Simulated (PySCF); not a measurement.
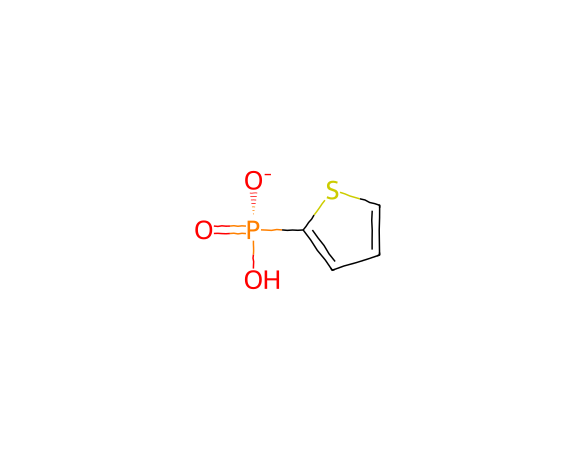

The species has charge −1 and is a spin singlet. The geometry was computed by an optimisation with GFN2-xTB. No frequency run is at hand to confirm it as a minimum. Level of theory: CAM-B3LYP/def2-SVPD, gas phase (PySCF 2.14.0).

Give the HOMO energy (Kohn–Sham orbital) at this level.

−4.27 eV.

Give the mean static polarisability at this level.

100.5 bohr³.

The geometry is semi-empirical. Around P such bond lengths and angles can be off by a tenth of an ångström or more and by several degrees, and values that hang on the shape move with them.

The TDDFT CAM-B3LYP/def2-SVPD run behind this (13 atoms in its input) needed 2.2 min of wall time on one thread (processor not recorded).
